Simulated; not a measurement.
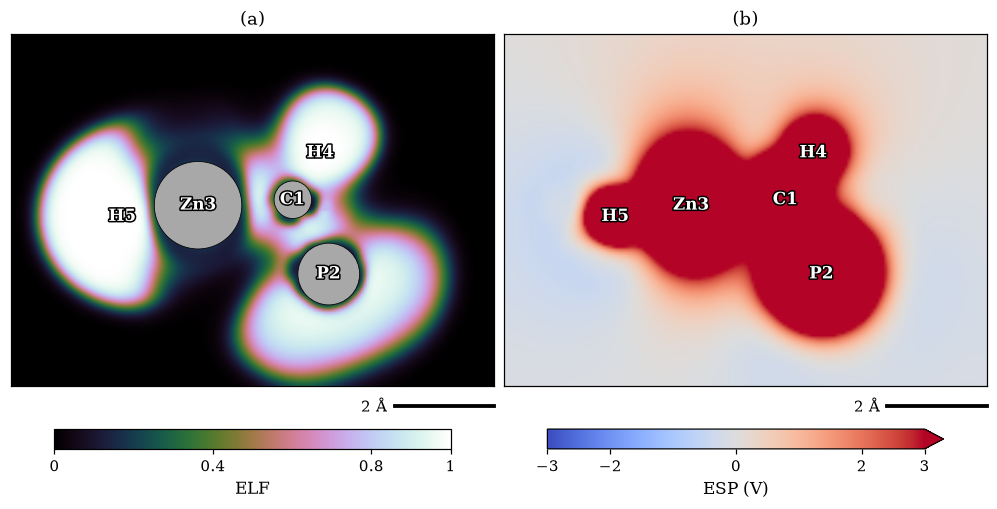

*CH2PZn (SMILES [P]=[CH][ZnH]) (doublet). (a) ELF; (b) electrostatic potential on the molecular plane. Grey discs cover the atomic cores in the ELF map.*

Geometry: B3LYP/6-31G*.

Level of theory: isolated molecule in a Gaussian basis; Kohn-Sham density functional theory, functional PBE0.

```tsv
atom	x (Å)	y (Å)	z (Å)
C	-2.0356	0.8383	-0.5310
P	-3.0322	-0.4147	-0.9598
Zn	-0.1894	0.4127	-0.7537
H	-2.3971	1.8012	-0.1616
H	1.2553	-0.0556	-0.9780
```

**Describe what can be read from this map.**

The section cuts through C, P, Zn and H sites. C–P (1.66 Å): the ELF peaks at about 0.90 between the atoms (a covalent bond). C–Zn (1.91 Å): the ELF peaks at about 0.90 in the valence shell of C, 0.7 Å from its nucleus, and is about 0.35 at the midpoint. C–H (1.09 Å): the ELF climbs to about 1 towards the hydrogen, as it does in any bond to H; a covalent bond by its length. Zn–H (1.54 Å): the ELF climbs to about 1 towards the hydrogen. The ELF also peaks beside P2, away from the bonds: non-bonding electrons, paired or unpaired. Outside the dense part of the molecule the potential is most negative (−0.4 V) near H5.

Time and hardware: the run behind this (5 atoms in its input) took 12 s on one thread of Arm Neoverse V2. Launch command: `dft run input.yaml --threads 1 --pin off --max-ram 2610MiB --events-out events.jsonl --progress --plain --runs-dir runs`. The host was shared, so the time is rough. The program was a development build.
